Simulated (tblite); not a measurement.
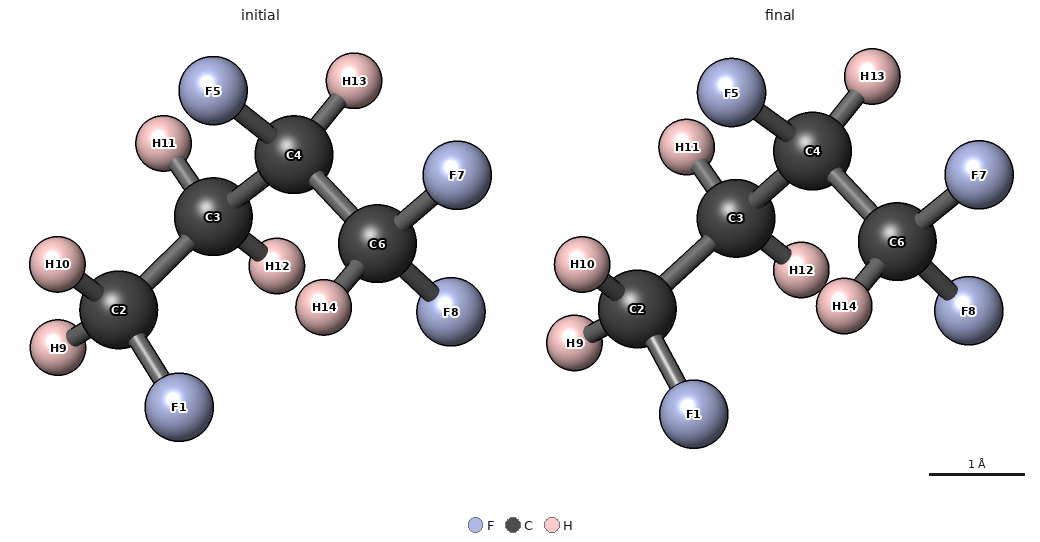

The structure of C4H6F4 before (left) and after (right) a relaxation, at one scale.

Style: ball-and-stick. Shown at a tilt.

The calculation used GFN2-xTB geometry optimisation, gas phase (tblite). 

What changed between the two?

Answer. The atom that moves furthest after the best rigid fit is F1 (0.10 Å). By element the largest moves are F 0.10 Å, H 0.08 Å, C 0.04 Å. Some distances before and after: F1–C2 1.343 → 1.373 Å, C4–C6 1.516 → 1.536 Å, C2–C3 1.514 → 1.525 Å, C2–H10 1.105 → 1.095 Å. Bond angles that change, for instance: C3–C4–C6 115.7° → 112.9°, C3–C4–F5 107.5° → 109.6°, H9–C2–H10 108.2° → 110.2°. Over 35 geometry steps the energy falls by 5.44 kJ/mol.

Run time: the GFN2-xTB geometry optimisation behind this (14 atoms in its input) needed 0.27 s on one thread of Arm Neoverse N1, with a peak memory of 0.18 GiB. The host was shared with other jobs, which can slow a run.
